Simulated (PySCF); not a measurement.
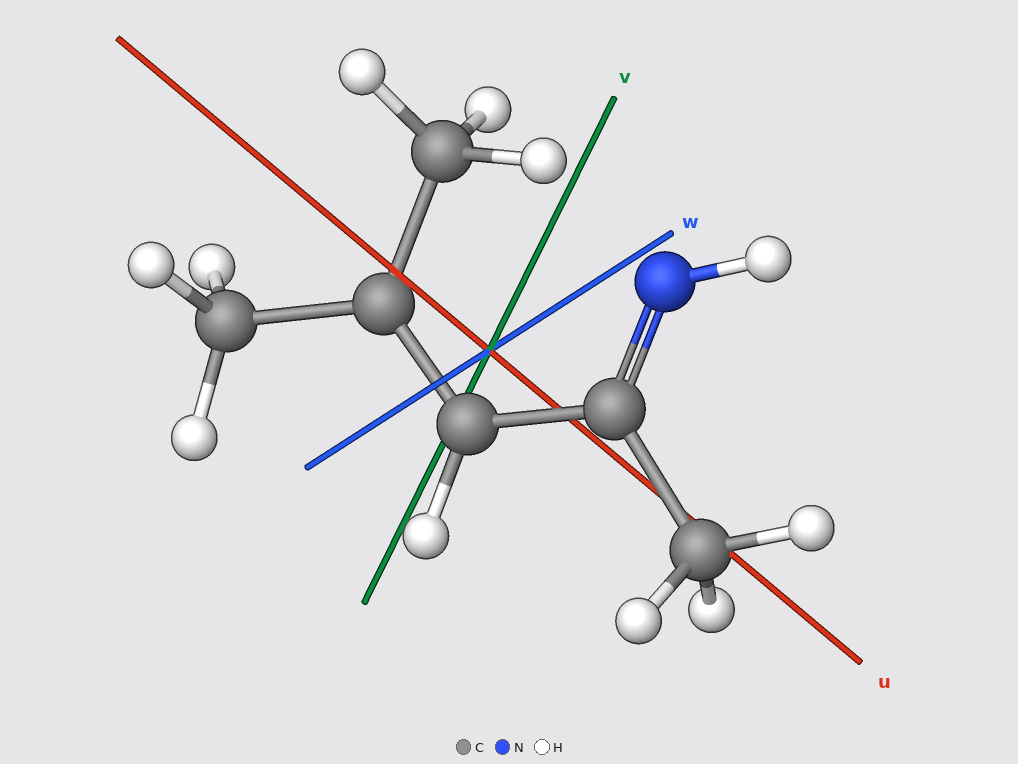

The lines u, v and w are the principal axes of the g tensor. Charge +1, doublet. Computed geometry: GFN2-xTB optimisation. No frequency run is at hand to confirm it as a minimum. Method: UKS B3LYP, pcH-1 on C H N, non-relativistic, mean-field spin-orbit, GIAO (PySCF 2.14.0).

> Along which axis does g lie farthest from the free-electron value?

Along v: the shift is 2314 ppm.

Give the principal values and shifts.

```tsv
axis	g	shift (ppm)
u	2.00221	−114
v	2.00463	2314
w	2.00326	943
```

Run time: the PySCF run behind this (18 atoms in its input) needed 60 s of wall time on one thread of Arm Neoverse V2, with a peak memory of 1.1 GiB. The host was shared with other jobs, which can slow a run.
